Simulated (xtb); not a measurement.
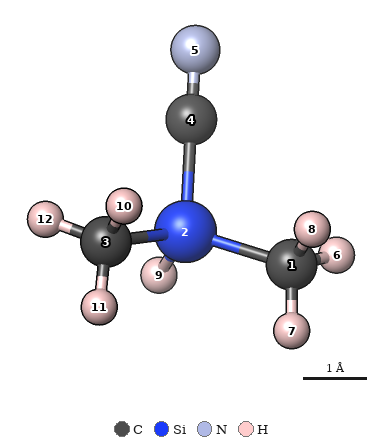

*The starting structure (ball-and-stick view, seen at a tilt; atoms are numbered from 1 in the order of the input).*

**Geometry relaxation of C3H7NSi (part 1 of 3)**

System: C3H7NSi, SMILES C[SiH](C)C#N.
Method: GFN2-xTB (xtb 6.7.1).

The geometry comes from this level: PBE0-D4/def2-TZVP.

**Output**
```
* xtb version 6.7.1
   ID    Z sym.   atoms
    1    6 C      1, 3, 4
    2   14 Si     2
    3    7 N      5
    4    1 H      6-12

           -------------------------------------------------
          |                Calculation Setup                |
           -------------------------------------------------

          program call               : xtb geom.xyz -o vtight
          coordinate file            : geom.xyz
          omp threads                :                     1

           -------------------------------------------------
          |                 G F N 2 - x T B                 |
           -------------------------------------------------

      * Hamiltonian:
        H0-scaling (s, p, d)           1.850000    2.230000    2.230000
        zeta-weighting                 0.500000
      * Dispersion:
        s8                             2.700000
        a1                             0.520000
        a2                             5.000000
        s9                             5.000000
      * Repulsion:
        kExp                           1.500000    1.000000
        rExp                           1.000000
      * Coulomb:
        alpha                          2.000000
        third order                    shell-resolved
        anisotropic                    true
        a3                             3.000000
        a5                             4.000000
        cn-shift                       1.200000
        cn-exp                         4.000000
        max-rad                        5.000000

          ...................................................
          :                      SETUP                      :
          :.................................................:
          :  # basis functions                  33          :
          :  # atomic orbitals                  32          :
          :  # shells                           18          :
          :  # electrons                        28          :
          :  max. iterations                   250          :
          :  Hamiltonian                  GFN2-xTB          :
          :  restarted?                      false          :
          :  GBSA solvation                  false          :
          :  PC potential                    false          :
          :  electronic temp.          300.0000000     K    :
          :  accuracy                    1.0000000          :
          :  -> integral cutoff          0.2500000E+02      :
          :  -> integral neglect         0.1000000E-07      :
          :  -> SCF convergence          0.1000000E-05 Eh   :
          :  -> wf. convergence          0.1000000E-03 e    :
          :  Broyden damping             0.4000000          :
          :  net charge                          0          :
          :  unpaired electrons                  0          :
          ...................................................

 iter      E             dE          RMSdq      gap      omega  full diag
   1    -14.7478824 -0.147479E+02  0.630E+00    4.88       0.0  T
   2    -14.7956850 -0.478025E-01  0.353E+00    4.63       1.0  T
   3    -14.7887583  0.692664E-02  0.266E+00    4.35       1.0  T
   4    -14.8237595 -0.350012E-01  0.120E+00    4.48       1.0  T
   5    -14.8278272 -0.406775E-02  0.591E-01    4.38       1.0  T
   6    -14.8277280  0.992593E-04  0.244E-01    4.37       1.0  T
   7    -14.8278993 -0.171274E-03  0.107E-01    4.37       1.0  T
   8    -14.8279153 -0.160439E-04  0.204E-02    4.37       1.4  T
   9    -14.8279153 -0.316175E-07  0.103E-02    4.37       2.8  T
  10    -14.8279155 -0.206432E-06  0.156E-03    4.37      18.5  T
  11    -14.8279155 -0.478721E-08  0.477E-04    4.37      60.5  T
  12    -14.8279155 -0.105816E-08  0.297E-04    4.37      97.1  T

   *** convergence criteria satisfied after 12 iterations ***

         #    Occupation            Energy/Eh            Energy/eV
      -------------------------------------------------------------
         1        2.0000           -0.7516362             -20.4531
       ...           ...                  ...                  ...
         8        2.0000           -0.4780663             -13.0088
         9        2.0000           -0.4770482             -12.9811
        10        2.0000           -0.4745568             -12.9133
        11        2.0000           -0.4732324             -12.8773
        12        2.0000           -0.4284430             -11.6585
        13        2.0000           -0.4202618             -11.4359
        14        2.0000           -0.4035718             -10.9817 (HOMO)
        15                         -0.2431156              -6.6155 (LUMO)
        16                         -0.2383054              -6.4846
        17                         -0.1723244              -4.6892
        18                         -0.1357495              -3.6939
        19                         -0.1224046              -3.3308
       ...                                ...                  ...
        32                          1.0480527              28.5190
      -------------------------------------------------------------
                  HL-Gap            0.1604562 Eh            4.3662 eV
             Fermi-level           -0.3233437 Eh           -8.7986 eV

 SCC (total)                   0 d,  0 h,  0 min,  0.006 sec
 SCC setup                      ...        0 min,  0.000 sec (  1.984%)
 Dispersion                     ...        0 min,  0.000 sec (  0.917%)
 classical contributions        ...        0 min,  0.000 sec (  0.259%)
 integral evaluation            ...        0 min,  0.001 sec ( 15.457%)
 iterations                     ...        0 min,  0.003 sec ( 50.774%)
 molecular gradient             ...        0 min,  0.002 sec ( 28.896%)
 printout                       ...        0 min,  0.000 sec (  1.590%)

         :::::::::::::::::::::::::::::::::::::::::::::::::::::
         ::                     SUMMARY                     ::
         :::::::::::::::::::::::::::::::::::::::::::::::::::::
         :: total energy             -14.576354434710 Eh    ::
         :: gradient norm              0.041496597080 Eh/a0 ::
         :: HOMO-LUMO gap              4.366235771825 eV    ::
         ::.................................................::
         :: SCC energy               -14.827898370465 Eh    ::
         :: -> isotropic ES            0.023452887978 Eh    ::
         :: -> anisotropic ES          0.003461517091 Eh    ::
         :: -> anisotropic XC          0.022400185261 Eh    ::
         :: -> dispersion             -0.006722180985 Eh    ::
         :: repulsion energy           0.251543935755 Eh    ::
         :: add. restraining           0.000000000000 Eh    ::
         :: total charge               0.000000000000 e     ::
         :::::::::::::::::::::::::::::::::::::::::::::::::::::

      -----------------------------------------------------------
     |                   =====================                   |
     |                        A N C O P T                        |
     |                   =====================                   |
     |               Approximate Normal Coordinate               |
     |                Rational Function Optimizer                |
      -----------------------------------------------------------
      -----------------------------------------------------------
     |                   =====================                   |
     |                        A N C O P T                        |
     |                   =====================                   |
     |               Approximate Normal Coordinate               |
     |                Rational Function Optimizer                |
      -----------------------------------------------------------

          ...................................................
          :                      SETUP                      :
          :.................................................:
          :   optimization level         verytight          :
          :   max. optcycles                   240          :
          :   ANC micro-cycles                  20          :
          :   degrees of freedom                30          :
          :.................................................:
          :   RF solver                   davidson          :
          :   write xtbopt.log                true          :
          :   linear?                        false          :
          :   energy convergence         0.1000000E-06 Eh   :
          :   grad. convergence          0.2000000E-03 Eh/α :
          :   maxmium RF displ.          1.0000000          :
          :   Hlow (freq-cutoff)         0.1000000E-01      :
          :   Hmax (freq-cutoff)         5.0000000          :
          :   S6 in model hess.         20.0000000          :
          ...................................................

generating ANC from exact Hessian ...
Using Lindh-Hessian (1995)
 Shifting diagonal of input Hessian by    9.7197005858518214E-003
 Lowest  eigenvalues of input Hessian
    0.000000    0.000000    0.000000    0.000000    0.000000    0.000000
    0.010000    0.014818    0.014964    0.015624    0.018319    0.022764
    0.026073    0.027009    0.049159    0.049848    0.049943    0.060302
 Highest eigenvalues
    1.035480    1.076749    1.081286    1.081685    1.086629    2.341620

........................................................................
.............................. CYCLE    1 ..............................
........................................................................

 iter      E             dE          RMSdq      gap      omega  full diag
   1    -14.8279155 -0.148279E+02  0.447E-05    4.37       0.0  T
   2    -14.8279155 -0.962785E-12  0.280E-05    4.37    1031.6  T
   3    -14.8279155 -0.157563E-11  0.265E-05    4.37    1090.2  T
     SCC iter.                  ...        0 min,  0.001 sec
     gradient                   ...        0 min,  0.002 sec
 * total energy  :   -14.5763544 Eh     change       -0.3912231E-09 Eh
   gradient norm :     0.0414973 Eh/α   predicted     0.0000000E+00 (-100.00%)
   displ. norm   :     0.1475835 α      lambda       -0.2859400E-02
   maximum displ.:     0.1125748 α      in ANC's #13, #10, #8, ...

........................................................................
.............................. CYCLE    2 ..............................
........................................................................

 iter      E             dE          RMSdq      gap      omega  full diag
   1    -14.8325548 -0.148326E+02  0.256E-01    4.40       0.0  T
   2    -14.8325766 -0.217645E-04  0.165E-01    4.41       1.0  T
   3    -14.8325642  0.123698E-04  0.628E-02    4.41       1.0  T
   4    -14.8325786 -0.144324E-04  0.182E-02    4.41       1.6  T
   5    -14.8325783  0.272463E-06  0.200E-02    4.41       1.4  T
   6    -14.8325802 -0.183909E-05  0.104E-02    4.41       2.8  T
   7    -14.8325803 -0.113498E-06  0.247E-03    4.41      11.7  T
   8    -14.8325803 -0.252503E-08  0.387E-04    4.41      74.6  T
   9    -14.8325803 -0.492228E-10  0.134E-04    4.41     216.2  T
     SCC iter.                  ...        0 min,  0.002 sec
     gradient                   ...        0 min,  0.002 sec
 * total energy  :   -14.5779839 Eh     change       -0.1629448E-02 Eh
   gradient norm :     0.0104543 Eh/α   predicted    -0.1460843E-02 ( -10.35%)
   displ. norm   :     0.0366047 α      lambda       -0.2076444E-03
   maximum displ.:     0.0214946 α      in ANC's #10, #8, #24, ...

........................................................................
.............................. CYCLE    3 ..............................
........................................................................

 iter      E             dE          RMSdq      gap      omega  full diag
   1    -14.8308602 -0.148309E+02  0.738E-02    4.41       0.0  T
   2    -14.8308614 -0.123397E-05  0.480E-02    4.41       1.0  T
   3    -14.8308565  0.493597E-05  0.345E-02    4.40       1.0  T
   4    -14.8308619 -0.537702E-05  0.118E-02    4.41       2.4  T
   5    -14.8308618  0.188280E-07  0.733E-03    4.41       3.9  T
   6    -14.8308621 -0.278984E-06  0.293E-03    4.41       9.8  T
   7    -14.8308621 -0.331216E-08  0.127E-03    4.41      22.7  T
   8    -14.8308621 -0.110381E-08  0.186E-04    4.41     155.2  T
   9    -14.8308621 -0.484519E-10  0.759E-05    4.41     380.2  T
     SCC iter.                  ...        0 min,  0.002 sec
     gradient                   ...        0 min,  0.002 sec
 * total energy  :   -14.5781051 Eh     change       -0.1211840E-03 Eh
   gradient norm :     0.0023870 Eh/α   predicted    -0.1039627E-03 ( -14.21%)
   displ. norm   :     0.0124300 α      lambda       -0.1560284E-04
   maximum displ.:     0.0067817 α      in ANC's #5, #8, #20, ...

........................................................................
.............................. CYCLE    4 ..............................
........................................................................
```

Time and hardware: the xtb run behind this (12 atoms in its input) took 0.095 s of wall time on one thread of Intel Xeon at 2.7 GHz. Launch command: `xtb geom.xyz -o vtight > geom.out`. The host was shared with other jobs.
